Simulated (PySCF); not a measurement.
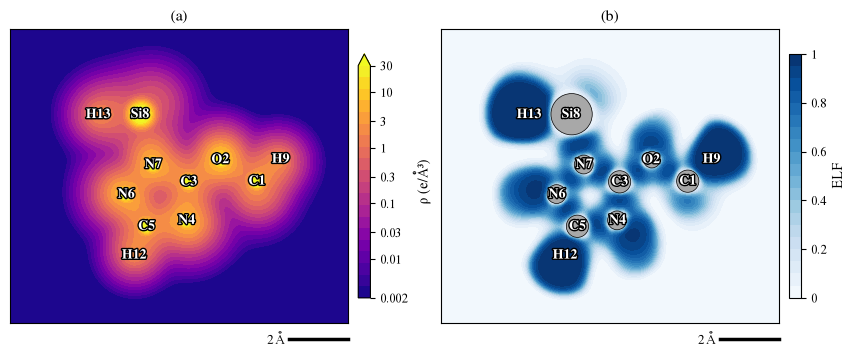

*C₃H₇N₃OSi (SMILES COc1ncnn1[SiH3]). (a) electron density; (b) electron localisation function on the plane of atoms N4, C5 and N6. Grey discs cover the atomic cores in the ELF map.*

Geometry: GFN2-xTB.

All numbers below come from wB97X-D/def2-SVPD, SCF density, gas phase (PySCF).

```xyz
15

C    -1.8032    1.7033    0.1263
O    -0.4770    1.1989    0.1690
C    -0.3774   -0.1040   -0.0602
N    -1.3341   -0.9595   -0.3171
C    -0.6500   -2.1228   -0.4603
N     0.6371   -2.0140   -0.3080
N     0.8381   -0.6947   -0.0442
Si    2.4139    0.0156    0.2516
H    -1.7247    2.7687    0.3303
H    -2.4236    1.2139    0.8800
H    -2.2459    1.5341   -0.8574
H    -1.1371   -3.0498   -0.6816
H     3.3137   -1.1210    0.1345
H     2.3601    0.6009    1.5904
H     2.6058    1.0384   -0.7753
```

> Describe what can be read from this map.

Atoms in the plane: C, O, N, Si and H.
C–N (1.30 Å): ρ is about 2.7 e/Å³ halfway; the ELF peaks at about 0.95 between the atoms, as expected for localised, covalent bonding.
C–O (1.33 Å): the density is about 2.5 e/Å³ at the midpoint; the ELF peaks at about 0.90 between the atoms, as expected for a polar covalent bond.
N–N (1.36 Å): ρ is about 2.4 e/Å³ halfway; the ELF peaks at about 0.90 between the atoms, as expected for a covalent bond.
Si–N (1.75 Å): ρ at the midpoint is about 1 e/Å³; the ELF peaks at about 0.95 between the atoms (a polar covalent bond).
C–H (1.07 Å): ρ at the midpoint is about 2.1 e/Å³; the ELF climbs to about 1 towards the hydrogen, as it does in any bond to H (an ordinary covalent bond to hydrogen).
The ELF also peaks beside N4, N6 and O2, away from the bonds: lone-pair regions.

Time and hardware: the TDDFT wB97X-D/def2-SVPD run behind this (15 atoms in its input) took 2.3 min (wall time) on one thread (processor not recorded).
